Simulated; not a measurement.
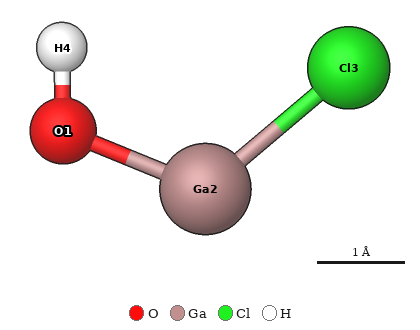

Figure 1. The structure (ball-and-stick view, seen at a tilt; atoms are numbered from 1 in the order of the input). Sticks mark near contacts. Bond lengths as drawn: Cl–Ga 2.18 Å, Ga–O 1.79 Å and H–O 0.97 Å.

**Single-point calculation, with input and output: GaHClO**

System: GaHClO, multiplicity 2.
Method: CCSD(T)/def2-SVP, UHF.

The geometry was optimised with wB97X-V/def2-SVP.

**The input**
```yaml
crystal:
  periodic: [false, false, false]
  atoms:
    - {symbol: O, position_ang: [-0.407587, -1.210072, 0.580757]}
    - {symbol: Ga, position_ang: [-0.002034, 0.170930, -0.478293]}
    - {symbol: Cl, position_ang: [0.958672, 1.893250, 0.440580]}
    - {symbol: H, position_ang: [-0.157451, -1.071307, 1.505256]}
basis:
  gaussian:
    orbitals: def2-SVP
magnetization:
  spin_polarized: true
  initial_magnetization: 1
correlation:
  method: ccsd_t
  frozen_orbitals: {Cl: 5, Ga: 9, H: 0, O: 1}
scf:
  omitted_lower_state_checks: [cluster_reference, increment]
```

Machine: 1 thread of Intel Xeon @ 2.90GHz (Ice Lake), 32 GiB of memory available, shared host.

Launch command:
```bash
dft run in.yaml --threads 1 --pin off --max-ram 3480MiB --events-out events.jsonl --progress --plain --runs-dir runs
```

**What the program printed**
```
Functional definition: HF
  name "HF"
  exchange = exact_x
  correlation = 0
these checks for a lower state are left out or cut short: cluster_reference, increment
658 factors; integrals over basis functions are off by at most 8.9e-4 eV
mean field evaluation 1: about -66876.9617 eV, gradient 2.6e1 eV
mean field evaluation 2: about -66876.9856 eV, gradient 2.6e1 eV
mean field evaluation 4: about -66880.1535 eV, gradient 2.3e0 eV
mean field evaluation 8: about -66880.2590 eV, gradient 2.0e-1 eV
mean field -66880.25994005 eV, -2457.8042197286 hartree, gradient 3.5e-6 eV, S^2 0.754945; 0 other end points of the search recorded, 0 dependent functions left out
15 core orbitals not correlated: weight in the atoms' cores, before any rotation towards them, 1.000 or more for the frozen orbitals, at most 0.000 for the correlated occupied ones
reference -66880.25994005 eV, -2457.8042197286 hartree; 14, 13 occupied and 40, 41 virtual orbitals, 658 factors
second order -13.90435418 eV of doubles, -0.00000000 eV of singles
cycle   1  -13.58447565 eV  change    3.2e-1 eV  update   1.0e-1
cycle   2  -13.97852532 eV  change   -3.9e-1 eV  update   3.2e-2
cycle   3  -14.07435387 eV  change   -9.6e-2 eV  update   1.9e-2
cycle   4  -14.06696044 eV  change    7.4e-3 eV  update   5.8e-3
cycle   5  -14.06446715 eV  change    2.5e-3 eV  update   3.0e-3
cycle   6  -14.06464583 eV  change   -1.8e-4 eV  update   1.1e-3
cycle   7  -14.06480758 eV  change   -1.6e-4 eV  update   4.8e-4
cycle   8  -14.06496177 eV  change   -1.5e-4 eV  update   2.0e-4
cycle   9  -14.06498800 eV  change   -2.6e-5 eV  update   9.5e-5
cycle  10  -14.06494998 eV  change    3.8e-5 eV  update   3.7e-5
cycle  11  -14.06496237 eV  change   -1.2e-5 eV  update   1.8e-5
perturbative correction -0.38411017 eV, -0.0141157884 hartree
Total energy: -66894.70901260 eV, -2458.3352133507 hartree
Checks for a lower state left out: cluster_reference, increment
```

**Key numbers**

- outcome: converged
- total energy: −2458.335213 hartree
- SCF energy: −2457.804220 hartree
- MP2 energy: −2458.315195 hartree
- CCSD energy: −2458.321098 hartree
- correlation energy: −0.530994 hartree
- (T) correction: −0.014116 hartree
- basis functions: 69
- T1 diagnostic: 0.016
- ⟨S²⟩: 0.755
- SCF solution under orbital rotations: stable
- wall time: 7.8 s
- peak memory: 0.28 GiB
